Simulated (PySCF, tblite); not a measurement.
# C₅H₁₄B₂O₂: geometry, infrared bands and NMR shifts

Aim: predict the infrared bands and NMR shifts of C₅H₁₄B₂O₂ (`BOB(CC)OC(C)C`).

The runs use tblite 0.8.0 and PySCF 2.14.0, with density-fitted response routines of our own; the level of theory stands in each step. All values are computed, except where a source is named. Atoms count from 0, in the outputs and in this text.

## Step 1: Starting geometry

23 atoms, charge 0, multiplicity 1; geometry from: force field or distance geometry start.

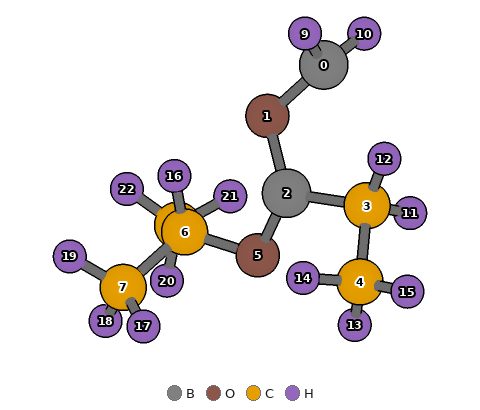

As it starts; boron grey, oxygen brown, carbon amber, hydrogen purple, atoms numbered.

## Step 2: Optimising the geometry with GFN2-xTB

Job settings and geometry (Å):

```
{"job": {"kind": "relax", "xc": "GFN2-xTB", "basis": "xTB"}, "charge": 0, "multiplicity": 1}
B     -1.998400     1.664500    -1.350800
O     -0.651600     1.215600    -1.075000
B     -0.754400     0.100500    -0.119700
C     -2.169600    -0.159900     0.569900
C     -2.085200    -1.589800     1.128000
O      0.441500    -0.146600     0.687600
C      1.503600     0.029800    -0.202100
C      2.377000    -1.203000    -0.332500
C      2.427400     1.159000     0.268700
H     -2.490800     1.213200    -2.343600
H     -2.257300     2.779400    -0.990300
H     -2.249100     0.532600     1.436600
H     -3.026500    -0.014800    -0.096400
H     -1.321100    -1.524600     1.935600
H     -1.624800    -2.166700     0.290600
H     -3.059500    -1.964600     1.452000
H      1.077700     0.289100    -1.182200
H      1.855700    -2.126000     0.022900
H      3.309200    -1.021600     0.269500
H      2.760700    -1.313700    -1.381700
H      3.137500     0.813500     1.033100
H      1.787800     2.015800     0.618600
H      3.005400     1.445300    -0.628600
```

Run with:

```bash
OMP_NUM_THREADS=1 python probes_run.py task.json out
```

One launch serves the whole session: the jobs run in the order shown.

What it wrote:

```text
step      E/eV     max force
  0    -775.24607    4.038
  1    -776.04931    2.533
  2    -776.59826    2.004
  3    -776.74578    1.102
  4    -776.89258    0.760
  5    -776.95020    0.793
  6    -777.05652    0.581
  7    -777.10658    0.616
  8    -777.18258    0.640
  9    -777.24108    0.627
 10    -777.29472    0.587
 11    -777.32414    0.410
 12    -777.34289    0.343
 13    -777.36317    0.346
 14    -777.38264    0.347
 15    -777.39723    0.263
 16    -777.41019    0.284
 17    -777.42427    0.287
 18    -777.43982    0.287
 19    -777.45666    0.278
 20    -777.47485    0.394
 21    -777.49279    0.364
 22    -777.50856    0.279
 23    -777.52102    0.218
 24    -777.53143    0.268
 25    -777.54038    0.210
 26    -777.54797    0.166
 27    -777.55399    0.190
 28    -777.56062    0.198
 29    -777.56841    0.262
 30    -777.57679    0.242
 31    -777.58548    0.249
 32    -777.59627    0.263
 33    -777.61122    0.324
 34    -777.63006    0.377
 35    -777.64501    0.436
 36    -777.65836    0.347
 37    -777.66855    0.258
 38    -777.68094    0.252
 39    -777.68976    0.289
 40    -777.70027    0.206
 41    -777.70552    0.124
 42    -777.70936    0.138
 43    -777.71333    0.141
 44    -777.71692    0.122
 45    -777.71987    0.131
 46    -777.72191    0.124
 47    -777.72522    0.123
 48    -777.72845    0.137
 49    -777.73162    0.124
 50    -777.73425    0.110
 51    -777.73674    0.108
 52    -777.73919    0.103
 53    -777.74162    0.094
 54    -777.74370    0.095
 55    -777.74554    0.127
 56    -777.74728    0.100
 57    -777.74913    0.081
 58    -777.75048    0.067
 59    -777.75151    0.068
 60    -777.75232    0.065
 61    -777.75326    0.062
 62    -777.75443    0.076
 63    -777.75576    0.089
 64    -777.75697    0.096
 65    -777.75809    0.082
 66    -777.75937    0.091
 67    -777.76126    0.101
 68    -777.76377    0.126
 69    -777.76636    0.103
 70    -777.76819    0.075
 71    -777.76963    0.084
 72    -777.77055    0.057
 73    -777.77136    0.072
 74    -777.77191    0.066
 75    -777.77253    0.057
 76    -777.77308    0.050
 77    -777.77352    0.047
 78    -777.77388    0.037
 79    -777.77426    0.037
 80    -777.77464    0.036
 81    -777.77493    0.033
 82    -777.77512    0.029
 83    -777.77531    0.031
 84    -777.77554    0.032
 85    -777.77578    0.029
 86    -777.77599    0.045
 87    -777.77616    0.032
 88    -777.77634    0.022
 89    -777.77649    0.026
 90    -777.77660    0.023
 91    -777.77669    0.020
 92    -777.77678    0.017
 93    -777.77688    0.018
 94    -777.77699    0.023
 95    -777.77711    0.026
 96    -777.77728    0.029
 97    -777.77749    0.030
 98    -777.77772    0.029
 99    -777.77791    0.024
100    -777.77802    0.020
101    -777.77809    0.016
102    -777.77816    0.013
103    -777.77821    0.011
104    -777.77823    0.008
```

Relaxation path: (not every step is listed)

| step | energy from step 0 (eV) | largest force (eV/Å) |
| --- | --- | --- |
| 0 | 0.0000 | 4.0384 |
| 1 | -0.8032 | 2.5329 |
| 2 | -1.3522 | 2.0038 |
| 3 | -1.4997 | 1.1017 |
| 4 | -1.6465 | 0.7596 |
| 5 | -1.7041 | 0.7928 |
| 6 | -1.8104 | 0.5815 |
| 7 | -1.8605 | 0.6157 |
| 8 | -1.9365 | 0.6398 |
| 17 | -2.1782 | 0.2868 |
| 26 | -2.3019 | 0.1663 |
| 35 | -2.3989 | 0.4360 |
| 44 | -2.4708 | 0.1221 |
| 53 | -2.4955 | 0.0939 |
| 62 | -2.5084 | 0.0756 |
| 71 | -2.5236 | 0.0837 |
| 80 | -2.5286 | 0.0356 |
| 89 | -2.5304 | 0.0263 |
| 98 | -2.5317 | 0.0287 |
| 99 | -2.5318 | 0.0244 |
| 100 | -2.5319 | 0.0205 |
| 101 | -2.5320 | 0.0156 |
| 102 | -2.5321 | 0.0130 |
| 103 | -2.5321 | 0.0115 |
| 104 | -2.5322 | 0.0081 |

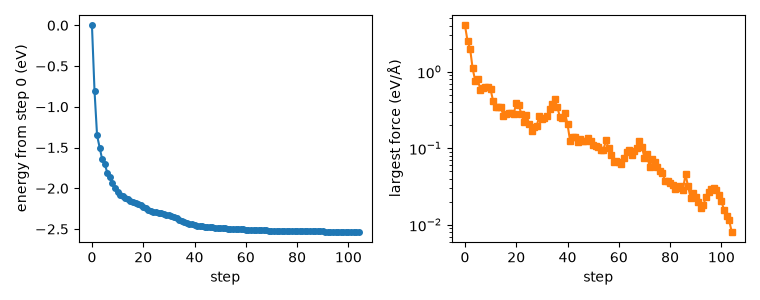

Energy and force, step by step.

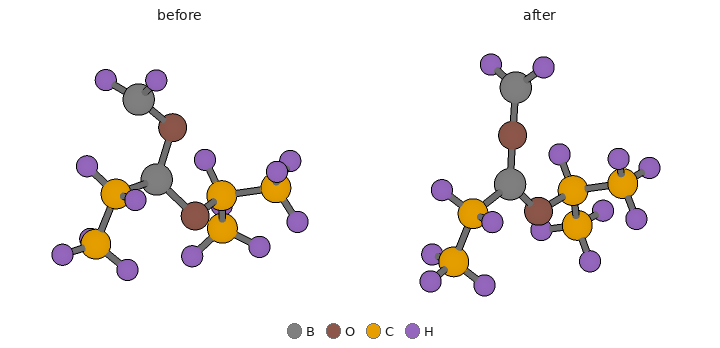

The geometry before (left) and after (right).

Distances of close pairs at the start and the end, largest changes first:

| bond | before (Å) | after (Å) | change (Å) |
| --- | --- | --- | --- |
| B0–O1 | 1.446 | 1.299 | -0.147 |
| O1–B2 | 1.472 | 1.329 | -0.143 |
| B2–O5 | 1.464 | 1.354 | -0.109 |
| C7–H18 | 1.124 | 1.087 | -0.038 |
| C8–H21 | 1.125 | 1.088 | -0.037 |
| C7–H19 | 1.123 | 1.086 | -0.036 |
| C7–H17 | 1.118 | 1.087 | -0.031 |
| C4–H14 | 1.116 | 1.087 | -0.029 |

The end geometry stands in the next job.

## Step 3: Vibrational analysis with GFN2-xTB

Job settings and geometry (Å):

```
{"job": {"kind": "ir", "xc": "GFN2-xTB", "basis": "xTB"}, "charge": 0, "multiplicity": 1}
B     -1.371242     1.998428    -1.788576
O     -1.196859     1.115791    -0.851571
B     -0.965726     0.191434     0.075422
C     -2.158128    -0.341442     1.014007
C     -1.986388    -1.796172     1.452842
O      0.268590    -0.329696     0.274136
C      1.416434     0.047763    -0.470765
C      2.359082    -1.152188    -0.509287
C      2.080120     1.262027     0.177733
H     -1.624656     1.645932    -2.889362
H     -1.275279     3.149694    -1.532583
H     -2.206982     0.287405     1.906494
H     -3.117070    -0.226170     0.505299
H     -1.031887    -1.921503     1.955298
H     -2.001260    -2.456512     0.589498
H     -2.783855    -2.094838     2.130570
H      1.115065     0.312892    -1.495689
H      1.859807    -2.002735    -0.965651
H      2.646490    -1.423698     0.503025
H      3.249763    -0.912036    -1.083159
H      2.369989     1.022863     1.198303
H      1.385237     2.098493     0.199027
H      2.964004     1.551252    -0.384933
```

What it wrote:

```text
mode    cm-1     km/mol
  1     -10.7      0.02
  2      30.5      0.03
  3      78.3      0.79
  4      84.6      0.32
  5      88.7      0.61
  6     119.1      0.44
  7     177.5      0.00
  8     197.4      0.23
  9     202.5      0.43
 10     228.7      0.62
 11     299.4      0.40
 12     315.0      1.54
 13     370.2      2.24
 14     396.5      2.19
 15     444.4      6.00
 16     488.6      9.57
 17     533.0     15.99
 18     703.8     13.53
 19     770.8     41.84
 20     871.5      4.48
 21     889.2    116.65
 22     938.6      0.25
 23     955.5     13.74
 24     957.9     56.69
 25     971.0      0.75
 26     997.2      8.35
 27    1021.0     23.87
 28    1060.4     41.52
 29    1102.2     59.24
 30    1145.7     21.72
 31    1153.4     64.18
 32    1174.7     29.36
 33    1215.3    354.54
 34    1237.9      3.48
 35    1255.1    150.73
 36    1306.9     15.77
 37    1318.5     12.06
 38    1323.8      8.34
 39    1391.6     10.50
 40    1403.6      5.77
 41    1408.0      0.07
 42    1473.9      0.99
 43    1483.9      2.10
 44    1484.9      2.02
 45    1487.7      1.16
 46    1498.6      5.50
 47    1499.7      1.78
 48    1509.6      3.72
 49    1545.5    566.40
 50    2507.3    221.90
 51    2508.9    201.08
 52    2858.3     58.78
 53    2961.8     39.98
 54    2985.7     37.61
 55    3018.6     61.76
 56    3036.2     17.31
 57    3039.1     20.88
 58    3039.5     33.03
 59    3040.6     13.15
 60    3046.6     52.45
 61    3046.9     39.28
 62    3050.3     23.91
 63    3056.3     29.87
```

Which atoms move in the most intense modes:

| cm⁻¹ | km/mol | atoms |
| --- | --- | --- |
| 889 | 116.7 | H9 36 %, H10 36 %, B0 26 % |
| 1153 | 64.2 | C6 34 %, H16 12 % |
| 1215 | 354.5 | B2 40 %, O5 22 %, H10 12 %, H9 12 % |
| 1255 | 150.7 | B2 25 %, H10 17 %, H9 17 % |
| 1546 | 566.4 | O1 56 %, B0 30 %, B2 12 % |
| 2507 | 221.9 | H9 51 %, H10 38 %, B0 11 % |
| 2509 | 201.1 | H10 55 %, H9 42 % |
| 3019 | 61.8 | H15 91 % |

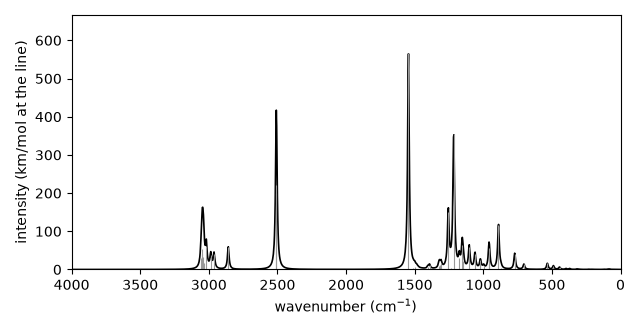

The infrared spectrum from these modes, unscaled. Lines are broadened to a width of 14 cm⁻¹ (Lorentzian).

## Step 4: NMR shieldings: PBE0/pcSseg-1

Settings changed since step 3:

```diff
@@ -1,2 +1,2 @@
-{"job": {"kind": "ir", "xc": "GFN2-xTB", "basis": "xTB"}, "charge": 0, "multiplicity": 1}
+{"job": {"kind": "nmr", "xc": "PBE0", "basis": "pcSseg-1"}, "charge": 0, "multiplicity": 1}
 B     -1.371242     1.998428    -1.788576
```

Level: GIAO PBE0/pcSseg-1 NMR shielding, non-relativistic, gas phase.

What it wrote:

```text
coarse grid: 18456 points
cycle   1  E = -398.4969574998  dE =  9.546e-01  |g| = 8.627e-01  |ddm| = 3.935e+00
cycle   2  E = -398.3540843971  dE =  1.429e-01  |g| = 1.237e+00  |ddm| = 1.483e+00
cycle   3  E = -398.6403378774  dE = -2.863e-01  |g| = 1.253e-01  |ddm| = 9.785e-01
cycle   4  E = -398.6433764337  dE = -3.039e-03  |g| = 3.808e-02  |ddm| = 1.067e-01
cycle   5  E = -398.6437109353  dE = -3.345e-04  |g| = 6.077e-03  |ddm| = 3.081e-02
cycle   6  E = -398.6437194562  dE = -8.521e-06  |g| = 2.027e-03  |ddm| = 6.166e-03
final grid: 176080 points
cycle   7  E = -398.7189557983  dE = -6.354e-05  |g| = 1.475e-02  |ddm| = 3.318e-02
cycle   8  E = -398.7189192369  dE =  3.656e-05  |g| = 2.065e-02  |ddm| = 2.120e-02
cycle   9  E = -398.7189993685  dE = -8.013e-05  |g| = 1.698e-03  |ddm| = 1.255e-02
cycle  10  E = -398.7190000079  dE = -6.394e-07  |g| = 2.816e-04  |ddm| = 1.689e-03
cycle  11  E = -398.7190000241  dE = -1.619e-08  |g| = 1.002e-04  |ddm| = 3.021e-04
cycle  12  E = -398.7190000258  dE = -1.735e-09  |g| = 5.304e-05  |ddm| = 1.026e-04
cycle  13  E = -398.7190000263  dE = -4.843e-10  |g| = 8.672e-06  |ddm| = 3.140e-05
converged SCF energy = -398.7190000263

GIAO shielding tensors (ppm)
atom      isotropic    diamagn.    paramagn.     s11        s22        s33       span
  0 B       59.421     196.608    -137.187     11.930     55.956    110.376     98.446
  1 O       60.471     393.108    -332.637    -64.620     38.091    207.942    272.562
  2 B       74.711     199.093    -124.382     50.201     82.323     91.608     41.407
  3 C      173.228     253.634     -80.406    164.491    171.774    183.417     18.926
  4 C      176.021     246.907     -70.886    167.987    174.682    185.394     17.407
  5 O      175.964     400.659    -224.695     73.875    171.491    282.526    208.651
  6 C      118.457     242.352    -123.895     87.192    111.378    156.800     69.608
  7 C      160.886     247.078     -86.192    143.448    152.991    186.219     42.771
  8 C      159.612     249.490     -89.878    140.115    152.544    186.177     46.063
  9 H       26.273      31.203      -4.930     25.525     25.747     27.547      2.022
 10 H       26.275      31.034      -4.759     25.503     25.820     27.502      1.999
 11 H       30.756      32.018      -1.262     26.888     29.012     36.368      9.480
 12 H       30.962      31.366      -0.405     26.014     30.081     36.791     10.777
 13 H       30.402      31.975      -1.572     25.398     30.394     35.416     10.018
 14 H       30.899      31.017      -0.118     27.020     28.874     36.803      9.783
 15 H       30.694      27.820       2.874     25.693     28.147     38.242     12.549
 16 H       27.359      33.412      -6.054     23.916     28.393     29.766      5.850
 17 H       30.177      30.558      -0.382     26.162     28.205     36.163     10.001
 18 H       30.253      30.329      -0.076     27.487     28.551     34.722      7.235
 19 H       30.701      29.157       1.543     26.490     28.305     37.306     10.815
 20 H       30.458      31.142      -0.684     27.751     28.595     35.027      7.277
 21 H       30.333      32.145      -1.812     25.772     29.904     35.324      9.552
 22 H       30.711      29.914       0.797     26.562     28.099     37.473     10.910
```

It took 59 s on 1 thread of Arm Neoverse V2, shared host; peak memory 0.97 GiB.

The references, computed at this level on geometries of the same kind, shield at (ppm): 1H TMS 31.72, 13C TMS 186.9, 17O H2O 336.1, 11B BF3·OEt2 100.1. Their shielding less the atom's gives the shift. The references are single molecules in the gas phase, so shifts against H2O, NH3, PH3, H3PO4 or CFCl3 are not on the usual liquid scales and can be off by tens of ppm. Atoms listed in one row are averaged.

| atoms | environment | σ (ppm) | δ (ppm) | δ scaled to CDCl3 |
| --- | --- | --- | --- | --- |
| C6 | sp3 CH bonded to O | 118.5 | 68.5 | 64.9 |
| C7, C8 | methyl carbon | 160.2 | 26.7 | 24.1 |
| C3 | sp3 CH2 bonded to B | 173.2 | 13.7 | 11.5 |
| C4 | methyl carbon | 176.0 | 10.9 | 8.7 |
| H9, H10 | hydrogen on a boron bonded to O | 26.27 | 5.44 | – |
| H16 | hydrogen on an sp3 CH bonded to O | 27.36 | 4.36 | 4.21 |
| H17, H18, H19, H20, H21, H22 | hydrogen on a methyl carbon | 30.44 | 1.28 | 1.31 |
| H13, H14, H15 | hydrogen on a methyl carbon | 30.67 | 1.05 | 1.10 |
| H11, H12 | hydrogen on an sp3 CH2 bonded to B | 30.86 | 0.86 | 0.91 |
| B0 | boron bonded to O, 2 H | 59.4 | 40.6 | – |
| B2 | boron bonded to C, 2 O | 74.7 | 25.4 | – |
| O1 | oxygen bonded to 2 B | 60.5 | 275.6 | – |
| O5 | oxygen bonded to C, B | 176.0 | 160.1 | – |

The scaled column applies a straight-line fit of computed shieldings to shifts measured in CDCl3 (root-mean-square error 0.16 ppm for H, 1.9 ppm for C).

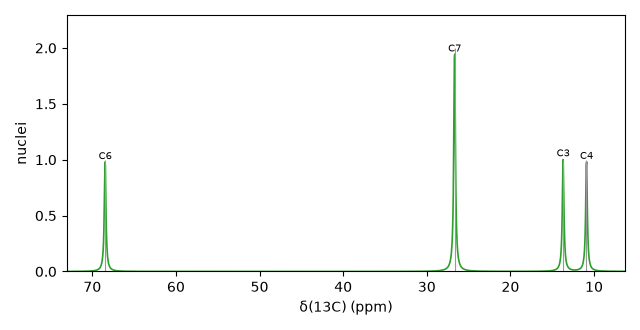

13C lines at the computed shifts, without couplings. Lines are broadened to a width of 0.23 ppm (Lorentzian).

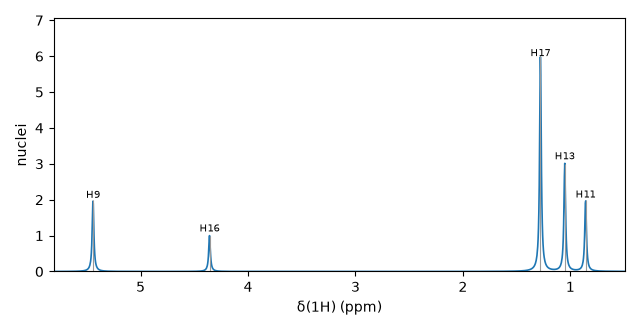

1H lines at the computed shifts, without couplings. Lines are broadened to a width of 0.02 ppm (Lorentzian).

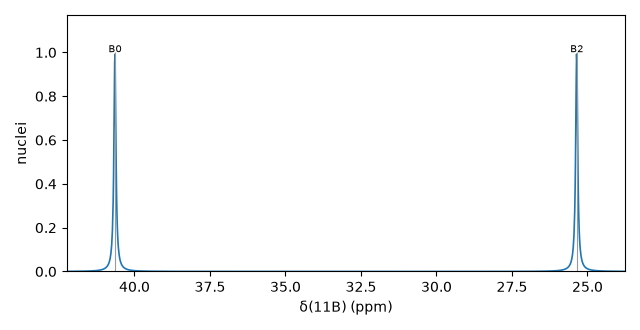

11B lines at the computed shifts, without couplings. Lines are broadened to a width of 0.08 ppm (Lorentzian).

Charges from the same density, by scheme (e):

| atoms | Mulliken | IAO | Hirshfeld | ESP fit |
| --- | --- | --- | --- | --- |
| B0 | 0.24 | 0.16 | 0.18 | 0.39 |
| O1 | -0.37 | -0.35 | -0.17 | -0.40 |
| B2 | 0.67 | 0.50 | 0.27 | 0.54 |
| C3 | -0.50 | -0.42 | -0.15 | -0.02 |
| C4 | -0.28 | -0.40 | -0.12 | -0.22 |
| O5 | -0.49 | -0.40 | -0.16 | -0.49 |
| C6 | -0.08 | 0.11 | 0.06 | 0.60 |
| C7, C8 | -0.22 | -0.43 | -0.12 | -0.64 |

IAO charges:

B0 0.16; O1 -0.35; B2 0.50; C3 -0.42; C4 -0.40; O5 -0.40; C6 0.11; C7 -0.42; C8 -0.43; H9 -0.02; H10 -0.02; H11 0.15; H12 0.14; H13 0.14; H14 0.13; H15 0.14; H16 0.12; H17 0.15; H18 0.15; H19 0.14; H20 0.15; H21 0.14; H22 0.14

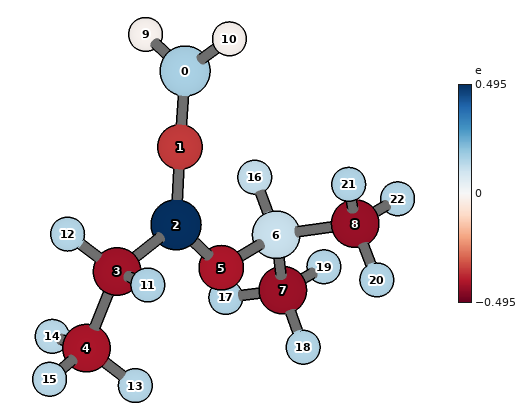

IAO charges, as colours on the atoms.

Mayer bond orders: B0–O1 1.24, O1–B2 1.01, B2–C3 0.96, C3–C4 1.06, B2–O5 1.19, O5–C6 0.83, C6–C7 1.05, C6–C8 1.04.

Orbitals, density, ELF and potential are computed afterwards from the orbital file.

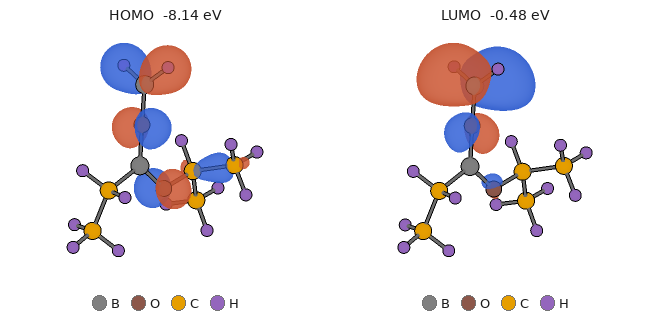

Frontier orbitals at PBE0/pcSseg-1; each surface holds 70 % of the orbital's density, blue and red mark the sign.

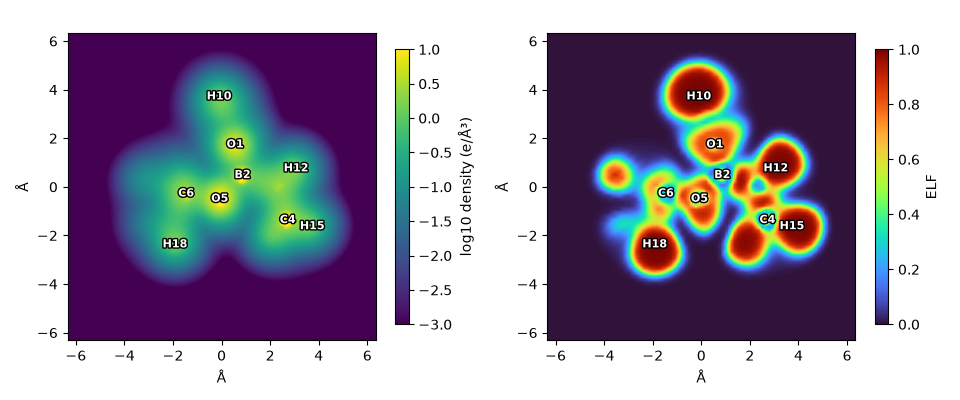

Density (left) and ELF (right) in a plane through or near 9 of the atoms.

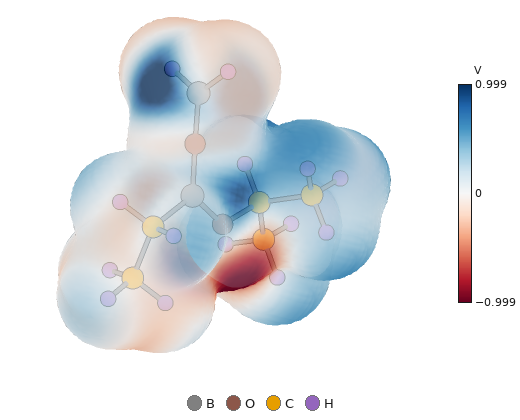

Electrostatic potential on the surface of density 0.002 e/bohr³; red is low, blue high. It runs from -0.96 V near O5 to 1.00 V near B0.

## Step 5: Summary of results

| quantity | value |
| --- | --- |
| strongest single infrared mode (GFN2-xTB) | 1546 cm⁻¹, 566 km/mol |
| zero-point energy (GFN2-xTB) | 119.8 kcal/mol |
| 13C shifts against TMS (PBE0/pcSseg-1, means over atoms taken as alike) | 68.5, 26.7, 13.7, 10.9 ppm |
| 1H shifts against TMS (PBE0/pcSseg-1, means over atoms taken as alike) | 5.44, 4.36, 1.28, 1.05, 0.86 ppm |
| 11B shifts against BF3·OEt2 (PBE0/pcSseg-1) | 40.6, 25.4 ppm |
| 17O shifts against H2O (PBE0/pcSseg-1) | 275.6, 160.1 ppm |
| surface potential, least and greatest | -0.96 V and 1.00 V |

What this shows: Over 104 steps the energy fell by 2.532 eV; of the close pairs, B0–O1 changed most, 1.446 to 1.299 Å. The lowest mode is slightly imaginary (11i cm⁻¹), a soft motion within the noise of the Hessian, so the minimum is not strictly shown. The strongest single mode, at 1546 cm⁻¹, moves mainly O1 and B0. Unscaled tight-binding wavenumbers are off by several per cent, some by more. Its intensities can rank the bands wrongly. At PBE0/pcSseg-1: The largest span, 273 ppm, is at O1, where the paramagnetic term is -333 ppm. By nearest atom (PBE0/pcSseg-1), the HOMO sits on O1, O5 about 22 % each; H9, H10 about 19 % each and the LUMO on B0 44 %; H9, H10 about 16 % each.
